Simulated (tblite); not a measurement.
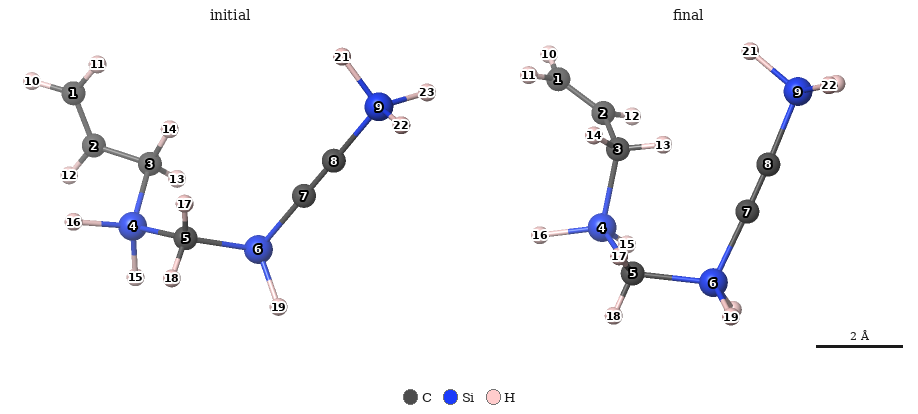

The structure of C6H14Si3 before (left) and after (right) a relaxation, at one scale.

Style: ball-and-stick. Shown at a tilt.

Level of theory: tblite 0.8.0, GFN2-xTB geometry optimisation, gas phase. 

Question: Summarise the run.

Answer: The atom that moves furthest after the best rigid fit is an H atom (2.83 Å). By element the largest moves are H 2.83 Å, Si 1.66 Å, C 1.55 Å. Among the contacts that change: C–Si 1.848 → 1.909 Å, C–H 1.113 → 1.077 Å, H–Si 1.508 → 1.472 Å, C–H 1.124 → 1.090 Å. Bond angles that change, for instance: H–C–H 122.1° → 116.2°, Si–C–Si 110.6° → 116.4°, C–C–Si 105.4° → 111.0°. Among other motions, groups turn about C–Si by about 60°, C–Si by about 40°. Over 286 geometry steps the energy falls by 43.1 kJ/mol.

Run time: the GFN2-xTB geometry optimisation behind this (23 atoms in its input) needed 6.1 s of wall time on one thread of Arm Neoverse N1, with a peak memory of 0.19 GiB. The host was shared with other jobs.
